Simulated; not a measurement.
The phonon branches computed for ScBi (model cell, started as zinc blende), space group F-43m.

Computed with an electronic-structure code: DFT PBEsol, scalar-relativistic, plane waves, norm-conserving pseudopotentials. Run with cutoff 1061.24 eV, 8×8×8 k-mesh, 4×4×4 q-mesh, fixed occupations, PAW set nc. The program's warnings: phonon interpolation lacks quadrupole term and vibrations at or below zero. The program warns that the interpolation holds no quadrupole term, so branches close to Γ can be off in this crystal. Spin-orbit coupling is left out, which can matter for the heavy elements here. The starting cell was built on a prototype and not taken from a measurement, so the phase need not exist.

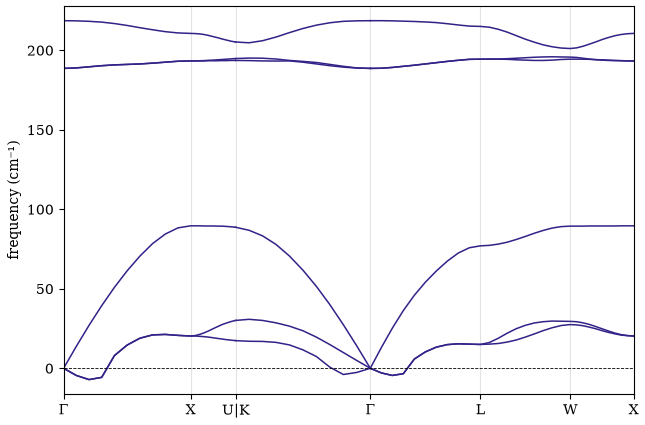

Phonon branches along the path.

Q: Read off the main features.

On this path the spectrum ends at 219 cm⁻¹ (at Γ). The lowest value on the path is -7.1 cm⁻¹ between Γ and X (imaginary, drawn negative). With 2 atoms in the cell there are 6 branches, three of them acoustic and zero at Γ. The masses differ by a factor of 4.6 (Bi against Sc): the 3 top branches, three for each Sc, split off, and on this path no mode lies between 90 and 189 cm⁻¹.

Interpolated from a 4×4×4 q mesh, with the LO-TO term (at Γ the limit along the path; where Γ stands inside the path, tables give the limit on arrival). Phonon branches along the path, in cm⁻¹:

```
    point  branch 1  branch 2  branch 3  branch 4  branch 5  branch 6
        Γ         0         0         0       189       189       219
        X        20        20        90       193       193       211
        U        17        30        89       194       195       205
jump to K        17        30        89       194       195       205
        Γ         0         0         0       189       189       219
        L        15        15        77       194       194       215
        W        28        30        89       194       196       201
        X        20        20        90       193       193       211
```

Cost of the run (DFPT phonons, PBEsol, ScBi, 2 atoms, k-mesh 8×8×8, cutoff 1061.2 eV, q-mesh 4×4×4): 5.8 min of wall time on 4 threads of Arm Neoverse V2, shared host.

[Logs are printed without paths, hosts, clocks, repeated set-up lines and the standing remarks that a program may print on its own settings, such as how far it seeks lower states.]

[Hosts, paths, dates, database ids (printed as entryN), source tags and the programs' standing remarks are cut or masked in the printed files.]
